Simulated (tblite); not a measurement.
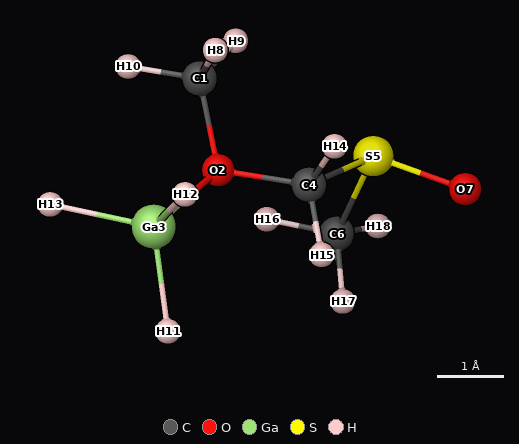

The input geometry (ball-and-stick view, seen at a tilt; atoms are numbered from 1 in the order of the input). Sticks mark near contacts.

## C3H11GaO2S: geometry relaxation (part 1 of 3)

C3H11GaO2S, computed with GFN2-xTB geometry optimisation, gas phase (tblite 0.8.0).

It belongs to a series of runs on one base structure; here: S replaced by O.

## Output
```
step      E/eV     max force
  0    -667.72261    3.754
  1    -668.09166    2.228
  2    -668.24436    1.529
  3    -668.35140    0.721
  4    -668.39570    0.431
  5    -668.42293    0.328
  6    -668.43488    0.262
  7    -668.44403    0.182
  8    -668.45008    0.166
  9    -668.45374    0.143
 10    -668.45585    0.093
 11    -668.45770    0.101
 12    -668.45974    0.120
 13    -668.46212    0.141
 14    -668.46487    0.149
 15    -668.46761    0.127
 16    -668.46968    0.108
 17    -668.47103    0.074
 18    -668.47207    0.085
 19    -668.47327    0.086
 20    -668.47489    0.120
 21    -668.47679    0.117
 22    -668.47850    0.125
 23    -668.47973    0.092
 24    -668.48061    0.068
 25    -668.48145    0.079
 26    -668.48256    0.099
 27    -668.48401    0.128
 28    -668.48573    0.138
 29    -668.48748    0.121
 30    -668.48918    0.121
 31    -668.49097    0.101
 32    -668.49300    0.136
 33    -668.49519    0.144
 34    -668.49723    0.112
 35    -668.49898    0.113
 36    -668.50062    0.104
 37    -668.50248    0.121
 38    -668.50460    0.161
 39    -668.50695    0.189
 40    -668.50967    0.205
 41    -668.51290    0.206
 42    -668.51672    0.196
 43    -668.52119    0.187
 44    -668.52655    0.187
 45    -668.53315    0.187
 46    -668.53966    0.205
 47    -668.53448    0.497
 48    -668.54821    0.216
 49    -668.55234    0.169
 50    -668.55780    0.133
 51    -668.56810    0.249
 52    -668.57180    0.157
 53    -668.57487    0.129
 54    -668.57915    0.109
 55    -668.58142    0.114
 56    -668.58372    0.123
 57    -668.58564    0.123
 58    -668.58790    0.114
 59    -668.59047    0.146
 60    -668.59324    0.147
 61    -668.59554    0.099
 62    -668.59705    0.076
 63    -668.59806    0.072
 64    -668.59901    0.099
 65    -668.60008    0.087
 66    -668.60120    0.070
 67    -668.60226    0.082
 68    -668.60321    0.086
 69    -668.60406    0.082
 70    -668.60485    0.063
 71    -668.60557    0.058
 72    -668.60610    0.055
 73    -668.60650    0.056
 74    -668.60684    0.040
 75    -668.60720    0.043
 76    -668.60764    0.044
 77    -668.60820    0.067
 78    -668.60887    0.075
 79    -668.60965    0.071
 80    -668.61050    0.062
 81    -668.61130    0.064
 82    -668.61193    0.056
 83    -668.61245    0.047
 84    -668.61301    0.058
 85    -668.61371    0.064
 86    -668.61448    0.063
 87    -668.61510    0.057
 88    -668.61550    0.048
 89    -668.61590    0.047
 90    -668.61645    0.048
 91    -668.61714    0.051
 92    -668.61775    0.050
 93    -668.61822    0.045
 94    -668.61867    0.046
 95    -668.61928    0.053
 96    -668.62009    0.079
 97    -668.62091    0.085
 98    -668.62153    0.053
 99    -668.62201    0.051
100    -668.62250    0.060
101    -668.62321    0.104
102    -668.62435    0.131
103    -668.62541    0.101
104    -668.62614    0.053
105    -668.62663    0.045
106    -668.62701    0.053
107    -668.62738    0.054
108    -668.62776    0.040
109    -668.62815    0.039
110    -668.62844    0.054
111    -668.62876    0.058
112    -668.62916    0.048
113    -668.62969    0.053
114    -668.63023    0.062
115    -668.63085    0.068
116    -668.63173    0.077
117    -668.63317    0.082
118    -668.63521    0.087
119    -668.63708    0.081
120    -668.63827    0.088
121    -668.63877    0.104
122    -668.64006    0.088
123    -668.64161    0.090
124    -668.64673    0.120
125    -668.65125    0.132
126    -668.65600    0.182
127    -668.65584    0.241
128    -668.66417    0.160
129    -668.66790    0.156
130    -668.67551    0.176
131    -668.68198    0.211
132    -668.68674    0.191
133    -668.68893    0.130
134    -668.69204    0.149
135    -668.69518    0.131
136    -668.69881    0.122
137    -668.70124    0.098
138    -668.70270    0.085
139    -668.70373    0.064
140    -668.70428    0.061
141    -668.70470    0.058
142    -668.70517    0.057
143    -668.70567    0.051
144    -668.70610    0.058
145    -668.70647    0.050
146    -668.70684    0.042
147    -668.70721    0.042
148    -668.70759    0.044
149    -668.70797    0.050
150    -668.70833    0.041
151    -668.70863    0.034
152    -668.70887    0.027
153    -668.70911    0.030
154    -668.70934    0.027
155    -668.70951    0.026
156    -668.70962    0.021
157    -668.70971    0.015
158    -668.70978    0.015
159    -668.70983    0.015
160    -668.70986    0.014
161    -668.70990    0.012
162    -668.70993    0.014
163    -668.70997    0.015
164    -668.71001    0.016
165    -668.71006    0.015
166    -668.71011    0.015
167    -668.71018    0.018
168    -668.71024    0.020
169    -668.71032    0.021
170    -668.71039    0.021
171    -668.71048    0.024
172    -668.71058    0.026
173    -668.71070    0.031
174    -668.71084    0.030
175    -668.71101    0.038
176    -668.71121    0.044
177    -668.71144    0.047
178    -668.71168    0.047
179    -668.71187    0.039
180    -668.71200    0.027
181    -668.71210    0.021
182    -668.71218    0.015
183    -668.71223    0.021
184    -668.71232    0.021
185    -668.71241    0.028
186    -668.71255    0.025
187    -668.71269    0.028
188    -668.71281    0.023
189    -668.71286    0.015
190    -668.71291    0.017
191    -668.71294    0.014
192    -668.71298    0.013
193    -668.71300    0.013
194    -668.71303    0.013
195    -668.71306    0.013
196    -668.71311    0.015
197    -668.71316    0.020
198    -668.71323    0.025
199    -668.71330    0.022
200    -668.71337    0.018
201    -668.71344    0.015
202    -668.71349    0.017
203    -668.71355    0.019
204    -668.71362    0.017
205    -668.71370    0.020
206    -668.71374    0.013
207    -668.71375    0.034
208    -668.71378    0.008
```

## Trajectory as extended XYZ (Å, eV, eV/Å), 27 of the 209 frames kept, from step=0 to step=208
```
18
Properties=species:S:1:pos:R:3:forces:R:3 step=0 energy=-667.72261
C    -0.7115   -0.0774    1.8838    0.0830   0.3310   1.0740
O    -0.5430    0.2949    0.5146    0.8180  -1.1040   0.8200
Ga   -2.2046    0.6998   -0.1788   -2.5460   0.9300  -1.1180
C     0.0102   -0.7965   -0.2100   -0.8240   0.1660  -0.6620
S     1.7870   -0.9541    0.1230    2.2170  -2.7980  -1.1610
C     2.4795    0.5757   -0.5389   -0.0260   1.4250  -0.1520
O     2.2447   -2.0046   -0.8869   -0.9960   1.7390   1.8450
H    -1.3971   -0.9427    2.0129    0.2470   0.4000  -0.2110
H     0.2587   -0.3180    2.3641   -0.2670   0.0070  -0.3710
H    -1.1362    0.7836    2.4630    0.1420  -0.4730  -0.6820
H    -2.0464    1.2201   -1.6989    0.3290  -0.2220   0.4620
H    -3.1498   -0.6133   -0.1652    0.5640   0.1620   0.1520
H    -2.9075    1.8635    0.7094    0.5260  -0.4050  -0.0880
H    -0.4868   -1.7729    0.0301    0.3770   0.6090  -0.0790
H    -0.0916   -0.6290   -1.2963   -0.1860   0.1140   0.1890
H     2.1181    1.4355    0.0781    0.2950  -0.6550  -0.5020
H     2.1772    0.7149   -1.5905    0.1570  -0.1010   0.4810
H     3.5903    0.5267   -0.4786   -0.9110  -0.1270   0.0050
18
Properties=species:S:1:pos:R:3:forces:R:3 step=8 energy=-668.45008
C    -0.6928   -0.0869    1.9167   -0.0390  -0.0120   0.0560
O    -0.5436    0.2556    0.5432    0.0040  -0.0920   0.1170
Ga   -2.4676    0.7859   -0.2973    0.0890   0.0570   0.0200
C     0.0272   -0.7863   -0.2072   -0.0790  -0.0070  -0.0360
S     1.8661   -1.0253    0.1183    0.1190   0.0080   0.1160
C     2.4639    0.5903   -0.5394    0.0090   0.0090  -0.0270
O     2.2534   -2.0269   -0.8681   -0.0290   0.0020   0.0010
H    -1.3829   -0.9340    2.0232    0.0730   0.0290   0.0350
H     0.2739   -0.3339    2.3709   -0.0810   0.0580  -0.1060
H    -1.1320    0.7833    2.4070    0.0360   0.0000   0.0030
H    -1.9819    1.2127   -1.7005    0.0220   0.0220  -0.0400
H    -3.0903   -0.6269   -0.1409   -0.0340  -0.0570  -0.0040
H    -2.8588    1.8622    0.7420   -0.0090   0.0350   0.0000
H    -0.4457   -1.7498    0.0205    0.0550  -0.0410  -0.0150
H    -0.1130   -0.5727   -1.2667    0.0300   0.0950  -0.1200
H     2.1029    1.4134    0.0694   -0.0790  -0.1180   0.0080
H     2.1641    0.7085   -1.5750   -0.0510  -0.0340   0.0110
H     3.5485    0.5371   -0.4812   -0.0360   0.0470  -0.0180
18
Properties=species:S:1:pos:R:3:forces:R:3 step=16 energy=-668.46968
C    -0.6960   -0.0914    1.9290    0.0400  -0.0120  -0.0100
O    -0.5646    0.2300    0.5485    0.0090  -0.0030   0.0580
Ga   -2.4539    0.7986   -0.3020    0.0260   0.0100   0.0040
C     0.0408   -0.7848   -0.2144   -0.0770   0.0060   0.0280
S     1.8802   -1.0334    0.1329    0.0180  -0.0290   0.0220
C     2.4469    0.5779   -0.5425   -0.0310   0.0250   0.0010
O     2.2531   -2.0454   -0.8473    0.0140  -0.0520   0.0050
H    -1.3722   -0.9450    2.0693    0.0870   0.0630  -0.0070
H     0.2877   -0.3146    2.3521   -0.0510   0.0010   0.0320
H    -1.1274    0.7893    2.4126    0.0330  -0.0820  -0.0440
H    -1.9615    1.2251   -1.7058    0.0280   0.0150  -0.0120
H    -3.0886   -0.6129   -0.1504   -0.0420  -0.0140  -0.0200
H    -2.8527    1.8796    0.7316    0.0110   0.0230  -0.0050
H    -0.4085   -1.7668   -0.0230   -0.0330  -0.0040  -0.0370
H    -0.0864   -0.5238   -1.2687    0.0500  -0.0280  -0.0030
H     2.0381    1.3622    0.0841   -0.0070   0.0540  -0.0410
H     2.1236    0.6787   -1.5727   -0.0250   0.0110   0.0100
H     3.5328    0.5829   -0.4984   -0.0520   0.0170   0.0200
18
Properties=species:S:1:pos:R:3:forces:R:3 step=24 energy=-668.48061
C    -0.6720   -0.1004    1.9396    0.0040  -0.0240  -0.0120
O    -0.5562    0.2092    0.5548   -0.0090   0.0050   0.0420
Ga   -2.4356    0.8085   -0.3082    0.0020   0.0080  -0.0080
C     0.0468   -0.8004   -0.2171   -0.0550   0.0200   0.0230
S     1.8799   -1.0481    0.1505   -0.0230   0.0370   0.0060
C     2.4045    0.5775   -0.5415   -0.0060   0.0160  -0.0090
O     2.2586   -2.0731   -0.8145    0.0490   0.0390   0.0100
H    -1.3328   -0.9604    2.0956    0.0400   0.0070  -0.0180
H     0.3119   -0.3050    2.3721   -0.0280   0.0260  -0.0390
H    -1.1182    0.7785    2.4112    0.0310  -0.0560  -0.0240
H    -1.9235    1.2413   -1.7062    0.0320  -0.0080   0.0060
H    -3.1131   -0.5908   -0.1772    0.0050   0.0350  -0.0130
H    -2.8338    1.9034    0.7152    0.0260  -0.0080   0.0020
H    -0.4256   -1.7795   -0.0712    0.0080   0.0040   0.0280
H    -0.0400   -0.5092   -1.2677   -0.0340  -0.0240   0.0080
H     1.9769    1.3667    0.0672   -0.0450  -0.0270   0.0100
H     2.0754    0.6632   -1.5713    0.0080  -0.0240  -0.0120
H     3.4881    0.6249   -0.4962   -0.0050  -0.0270   0.0000
18
Properties=species:S:1:pos:R:3:forces:R:3 step=32 energy=-668.49300
C    -0.6361   -0.1236    1.9422   -0.0370  -0.0030   0.0330
O    -0.5658    0.1929    0.5572    0.0610  -0.1000   0.0690
Ga   -2.4011    0.8408   -0.3265   -0.0210  -0.0490  -0.0010
C     0.0288   -0.8189   -0.2179    0.0070  -0.0380  -0.0090
S     1.8636   -1.0341    0.1823   -0.0930  -0.0060  -0.0620
C     2.3350    0.5832   -0.5440    0.0370   0.0400  -0.0030
O     2.3150   -2.0538   -0.7548   -0.0210  -0.0590   0.0020
H    -1.2538   -1.0137    2.1063    0.0360   0.0310   0.0070
H     0.3625   -0.2844    2.3632   -0.0640   0.0320  -0.1010
H    -1.1090    0.7351    2.4208   -0.0180  -0.0250   0.0290
H    -1.8267    1.2532   -1.7029    0.0270   0.0210  -0.0200
H    -3.1447   -0.5283   -0.2299    0.0240   0.0450  -0.0140
H    -2.7734    1.9298    0.7046    0.0100   0.0420   0.0230
H    -0.4545   -1.7933   -0.0721    0.0490   0.0090   0.0260
H    -0.0533   -0.5232   -1.2675   -0.0330  -0.0440   0.0050
H     1.8613    1.3647    0.0403    0.0250   0.0330  -0.0410
H     2.0277    0.6245   -1.5843   -0.0060  -0.0060   0.0330
H     3.4156    0.6554   -0.4820    0.0180   0.0770   0.0230
18
Properties=species:S:1:pos:R:3:forces:R:3 step=40 energy=-668.50967
C    -0.6072   -0.1637    1.9509    0.0080   0.0330   0.0320
O    -0.5942    0.1420    0.5635   -0.0980  -0.1790   0.0150
Ga   -2.3503    0.8979   -0.3535    0.0140  -0.0370   0.0070
C    -0.0004   -0.8692   -0.2132    0.0730  -0.0280   0.0060
S     1.8401   -1.0166    0.2026   -0.0560   0.0090   0.0040
C     2.2656    0.6080   -0.5508   -0.0170  -0.0090  -0.0190
O     2.3413   -2.0571   -0.6853   -0.0130   0.0540  -0.0500
H    -1.1479   -1.0968    2.1460    0.0690   0.0560  -0.0190
H     0.4194   -0.2336    2.3185   -0.0310  -0.0530   0.0740
H    -1.1209    0.6584    2.4483   -0.0540   0.0270  -0.0110
H    -1.6792    1.2869   -1.6944    0.0030   0.0420  -0.0170
H    -3.1734   -0.4229   -0.3162   -0.0110   0.0330  -0.0210
H    -2.6726    1.9871    0.6939   -0.0050   0.0410   0.0090
H    -0.4513   -1.8564   -0.0409    0.0480   0.0780   0.0370
H    -0.1221   -0.5922   -1.2651    0.0490  -0.0370   0.0320
H     1.7250    1.3893   -0.0254   -0.0180  -0.0460   0.0030
H     1.9838    0.5820   -1.5973    0.0770   0.0460  -0.0470
H     3.3354    0.7633   -0.4465   -0.0370  -0.0300  -0.0340
18
Properties=species:S:1:pos:R:3:forces:R:3 step=48 energy=-668.54821
C    -0.5553   -0.2729    2.0189   -0.0600  -0.0390  -0.1010
O    -0.7641   -0.1104    0.6238    0.0790  -0.0230  -0.2000
Ga   -2.1832    1.0479   -0.4207    0.0160   0.0650  -0.0370
C    -0.0484   -1.0320   -0.1552    0.1150  -0.1300   0.0340
S     1.7976   -0.9415    0.2300    0.0560  -0.0510   0.0620
C     2.0633    0.6744   -0.6135    0.0000  -0.1140  -0.0160
O     2.3717   -2.0035   -0.5848    0.0730   0.0820  -0.1350
H    -0.8242   -1.2869    2.3275   -0.1150   0.0270   0.0480
H     0.4950   -0.1020    2.2698   -0.1000   0.1390   0.0740
H    -1.2060    0.4629    2.4892    0.0470  -0.0340   0.1420
H    -1.2980    1.4356   -1.6493   -0.0160  -0.0750   0.0330
H    -3.2659   -0.0538   -0.5982    0.0260   0.0670  -0.0340
H    -2.3935    2.1668    0.6359   -0.0030  -0.0560   0.0620
H    -0.3323   -2.0688    0.0693   -0.0150   0.0320  -0.0030
H    -0.2177   -0.8259   -1.2196   -0.0150   0.0730   0.1790
H     1.3209    1.3629   -0.2112    0.0830  -0.0060  -0.1640
H     1.9633    0.5272   -1.6838   -0.1000   0.0780   0.0030
H     3.0679    1.0263   -0.3931   -0.0730  -0.0360   0.0520
18
Properties=species:S:1:pos:R:3:forces:R:3 step=56 energy=-668.58372
C    -0.5796   -0.2874    2.0366   -0.0310   0.0030  -0.0010
O    -0.7834   -0.1744    0.6359    0.0400   0.0990  -0.0360
Ga   -2.1438    1.0848   -0.4278    0.0200  -0.0030  -0.0010
C    -0.0317   -1.0905   -0.1156   -0.0310   0.0200  -0.0060
S     1.8232   -0.9426    0.2071    0.0470   0.0350  -0.0370
C     2.0321    0.6779   -0.6431   -0.0130  -0.0070   0.0320
O     2.4128   -1.9575   -0.6569   -0.0330   0.0130  -0.0180
H    -0.8126   -1.3003    2.3710    0.0160  -0.0520   0.0390
H     0.4520   -0.0346    2.2914   -0.0070  -0.0310   0.0490
H    -1.2563    0.4159    2.5188   -0.0660   0.0600  -0.0530
H    -1.2284    1.4455   -1.6364    0.0340  -0.0350   0.0130
H    -3.2842    0.0630   -0.6792    0.0160   0.0060  -0.0010
H    -2.3392    2.1752    0.6596    0.0310  -0.0380   0.0550
H    -0.2902   -2.1272    0.1272   -0.0020  -0.0270   0.0050
H    -0.2277   -0.8895   -1.1714    0.0100  -0.0190  -0.0270
H     1.2625    1.3645   -0.2962    0.0280  -0.0220   0.0070
H     1.9676    0.5384   -1.7186    0.0180  -0.0420   0.0660
H     3.0182    1.0449   -0.3673   -0.0780   0.0400  -0.0860
```

Cost: the GFN2-xTB geometry optimisation behind this (18 atoms in its input) took 1.6 s (wall time) on one thread of Arm Neoverse V1, with a peak memory of 0.18 GiB. The host was shared with other jobs, which can slow a run.
